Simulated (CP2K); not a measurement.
**[SiH3]− (SMILES [SiH3-]) at PM6**

Aim: the vertical electron affinity of [SiH3]− at PM6, from 2 runs. 

The results are computed with CP2K 2026.2.

5 further runs of the same task are left out: 3 that didn't finish, 2 set aside as unsound or not needed.

## (1) The molecule

The species is [SiH3]− (4 atoms), meant as a singlet with charge -1. SMILES: `[SiH3-]`. The coordinates come from a PBE0-D4/def2-TZVPD relaxation.

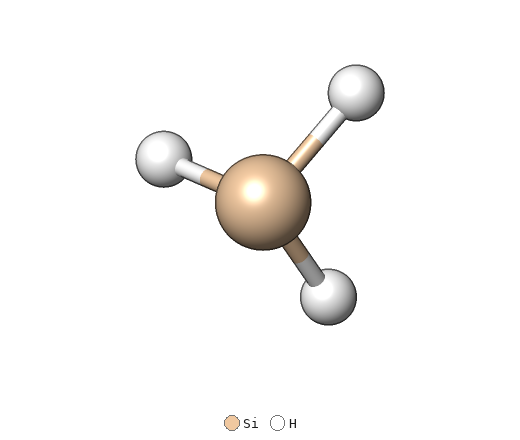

Viewed from a chosen angle; silicon light orange, hydrogen white.

## (2) The energy at PM6

run.inp reads:

```
&GLOBAL
 PROJECT_NAME run
 RUN_TYPE ENERGY
 PRINT_LEVEL MEDIUM
&END
&FORCE_EVAL
 METHOD QS
 &DFT
  CHARGE -1
  &QS
   METHOD PM6
   EPS_DEFAULT 1.0E-10
   &SE
    &COULOMB
     CUTOFF [angstrom] 50
     RC_RANGE [angstrom] 0
    &END
    &EXCHANGE
     CUTOFF [angstrom] 50
     RC_RANGE [angstrom] 0
    &END
   &END
  &END
  &POISSON
   PERIODIC NONE
   POISSON_SOLVER ANALYTIC
  &END
  &SCF
   SCF_GUESS ATOMIC
   EPS_SCF 1.0E-07
   MAX_SCF 150
   ADDED_MOS 4
   &DIAGONALIZATION
    ALGORITHM STANDARD
   &END
   &MIXING
    METHOD DIRECT_P_MIXING
    ALPHA 0.4
   &END
  &END
  &PRINT
   &MOMENTS
    PERIODIC F
    REFERENCE COM
    MAX_MOMENT 1
   &END
   &MO ON
    ENERGIES T
    OCCUPATION_NUMBERS T
    NDIGITS 6
    &EACH
     QS_SCF 0
    &END
    ADD_LAST NUMERIC
   &END
   &HIRSHFELD OFF
   &END
  &END
 &END
 &SUBSYS
  &CELL
   ABC 17.2 18 18
   PERIODIC NONE
  &END
  &COORD
   Si     9.203750     9.235050     8.602050
   H      9.090650     9.908050     9.988850
   H      8.365550     8.002050     9.009750
   H      7.996250     9.997950     8.011150
  &END
 &END
&END
```

Started as:

```bash
OMP_NUM_THREADS=1 cp2k.psmp -i run.inp -o run.out
```

The program printed:

```text
CP2K| version string:                                       CP2K version 2026.2
[...]
 GLOBAL| Method name                                                        CP2K
[...]
 GLOBAL| Run type                                                         ENERGY
[...]
                             - Atoms:                                          4
[...]
                             - Spherical basis functions:                     12
[...]
 Number of electrons:                                                          8
[...]
     1 P_Mix/Diag. 0.40E+00    0.0     0.83668930        -2.6150286381 -2.62E+00
[...]
    16 DIIS/Diag.  0.59E-07    0.0     0.00000004        -4.1665627821  2.49E-14
  *** SCF run converged in    16 steps ***
  Core-core repulsion energy [eV]:                             96.26211946546319
  Core Hamiltonian energy [eV]:                              -172.41004477634684
  Two-electron integral energy [eV]:                          -74.46002783054297
  Electronic energy [eV]:                                    -209.64005869161832
  Total energy [eV]:                                         -113.37793922615514
  Atomic reference energy [eV]:                               113.64744552632666
  Heat of formation [kcal/mol]:                                 6.21496341851413
[...]
 SE_DIPOLE| Moment [Debye]          1.59039489      -0.14944515      -0.88686238
 SE_DIPOLE| Derivative [a.u.]       0.00000000       0.00000000       0.00000000
 ENERGY| Total FORCE_EVAL ( QS ) energy [hartree]             -4.166562782099666
[...]
```

It took 1.1 s on 1 thread of Intel Xeon Platinum 8259CL at 2.50GHz (Skylake/Cascade Lake), shared host; peak memory 0.19 GiB.

## (3) Doublet [SiH3]2−, same level

gas.inp reads:

```
&GLOBAL
   PROJECT_NAME gas
   RUN_TYPE ENERGY
   PRINT_LEVEL MEDIUM
&END GLOBAL

&FORCE_EVAL
   METHOD QS
   &DFT
      CHARGE -2
      MULTIPLICITY 2
      SPIN_POLARIZED T
      &QS
         METHOD PM6
         EPS_DEFAULT 1.0E-10
         &SE
            &COULOMB
               CUTOFF [angstrom] 50
               RC_RANGE [angstrom] 0
            &END COULOMB
            &EXCHANGE
               CUTOFF [angstrom] 50
               RC_RANGE [angstrom] 0
            &END EXCHANGE
         &END SE
      &END QS
      ! no periodic images
      &POISSON
         PERIODIC NONE
         POISSON_SOLVER ANALYTIC
      &END POISSON
      ! SCF settings
      &SCF
         SCF_GUESS ATOMIC
         EPS_SCF 1.0E-07
         MAX_SCF 40
         &OT
            MINIMIZER CG
            PRECONDITIONER FULL_SINGLE_INVERSE
         &END OT
         &OUTER_SCF
            EPS_SCF 1.0E-07
            MAX_SCF 10
         &END OUTER_SCF
      &END SCF
      &PRINT
         &MOMENTS
            PERIODIC F
            REFERENCE COM
            MAX_MOMENT 1
         &END MOMENTS
         &MO_CUBES
            NLUMO 3
            NHOMO -1
            WRITE_CUBE F
         &END MO_CUBES
         &HIRSHFELD OFF
         &END HIRSHFELD
      &END PRINT
   &END DFT
   ! structure
   &SUBSYS
      &CELL
         ABC 17.2 18 18
         PERIODIC NONE
      &END CELL
      &COORD
         Si     9.203750     9.235050     8.602050
         H      9.090650     9.908050     9.988850
         H      8.365550     8.002050     9.009750
         H      7.996250     9.997950     8.011150
      &END COORD
   &END SUBSYS
&END FORCE_EVAL
```

Started as:

```bash
OMP_NUM_THREADS=1 cp2k.psmp -i gas.inp -o gas.out
```

The program printed:

```text
CP2K| version string:                                       CP2K version 2026.2
[...]
 GLOBAL| Method name                                                        CP2K
[...]
 GLOBAL| Run type                                                         ENERGY
[...]
                             - Atoms:                                          4
[...]
                             - Spherical basis functions:                     12
[...]
 Number of electrons:                                                          5
[...]
     1 OT CG       0.80E-01    0.0     0.15327570        -2.8897298550 -2.89E+00
[...]
    15 OT CG       0.70E+00    0.0     0.00000010        -3.9636581486 -2.58E-12
  *** SCF run converged in    15 steps ***
  Core-core repulsion energy [eV]:                             96.26211946546319
  Core Hamiltonian energy [eV]:                              -190.65459456357985
  Two-electron integral energy [eV]:                          -26.92829652175070
  Electronic energy [eV]:                                    -204.11874282445518
  Total energy [eV]:                                         -107.85662335899200
  Atomic reference energy [eV]:                               113.64744552632666
  Heat of formation [kcal/mol]:                               133.53954215615516
[...]
 SE_DIPOLE| Moment [Debye]          2.14306004      -0.47524544      -1.20735689
 SE_DIPOLE| Derivative [a.u.]       0.00000000       0.00000000       0.00000000
 *** WARNING in qs_scf_post_se.F:140 :: Printing of MO cube files not ***
 *** implemented for Semi-Empirical method.                           ***
 ENERGY| Total FORCE_EVAL ( QS ) energy [hartree]             -3.963658148646677
[...]
```

Wall time 2.8 s (1 thread of Intel Xeon Platinum 8259CL at 2.50GHz (Skylake/Cascade Lake), shared host); peak memory 0.19 GiB.

## (4) Results

At PM6:

| quantity | value |
| --- | --- |
| singlet [SiH3]−: total energy | -4.16656 Eh |
| singlet [SiH3]−: HOMO energy | -2.51 eV |
| singlet [SiH3]−: LUMO energy | 5.66 eV |
| singlet [SiH3]−: HOMO–LUMO gap | 8.17 eV |
| singlet [SiH3]−: heat of formation | 6.2 kcal/mol |
| doublet [SiH3]2−: total energy | -3.96366 Eh |
| doublet [SiH3]2−: heat of formation | 133.5 kcal/mol |
| vertical electron affinity (to the doublet dianion) | -5.521 eV |

**Reading.** The dianion lies 5.52 eV (533 kJ/mol) above the anion: the electron isn't bound at this level.
